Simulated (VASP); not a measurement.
# Electron bands of 1T-CdCl₂ bilayer

1T-CdCl₂ bilayer, with a = 3.813 Å in the plane. The plot shows bands taken from an r²SCAN calculation by VASP (a plane-wave cutoff of 360 eV and 9 × 9 × 1 k-points). Dots are the computed points. Zero is the top of the valence band.

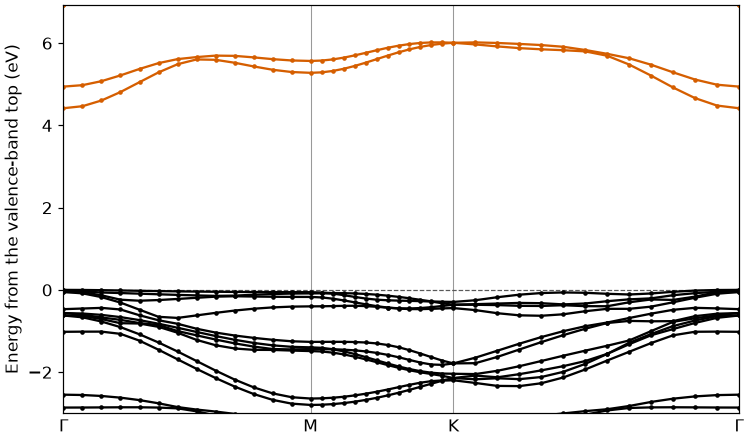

**Where on the path does the valence band peak?** At Γ.

**Where does the lowest empty state lie?** At Γ.

**Is the gap on this path direct, and how large is it?** Direct, 4.42 eV.

Spin–orbit coupling isn't included.

Measured cost: 2.5 min on 4 MPI ranks of Intel Xeon 6975P-C (Granite Rapids), shared host (VASP, SCF and bands, r2SCAN+rVV10, CdCl2, 6 atoms, k-mesh 9×9×1, cutoff 360 eV).
